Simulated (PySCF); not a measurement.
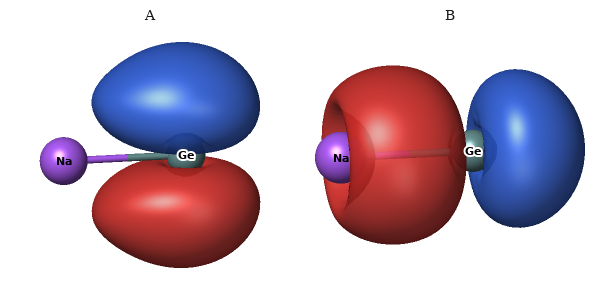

NaGe (quartet). Two frontier α-spin orbitals, each drawn at the value that holds 80 % of its norm (blue and red are the two phases), in no order; of a degenerate pair one member is drawn.

The calculation used PySCF 2.14.0, PBE0/6-31G(d,p), non-relativistic, at a bond length of 2.740 Å.

Question: Label each orbital by symmetry, say whether it is occupied, and order them by energy.

Answer: Orbital B: σ, occupied in this spin, −4.89 eV; mainly on Ge (70 %).
Orbital A: π, occupied in this spin, −4.23 eV; mainly on Ge (90 %).
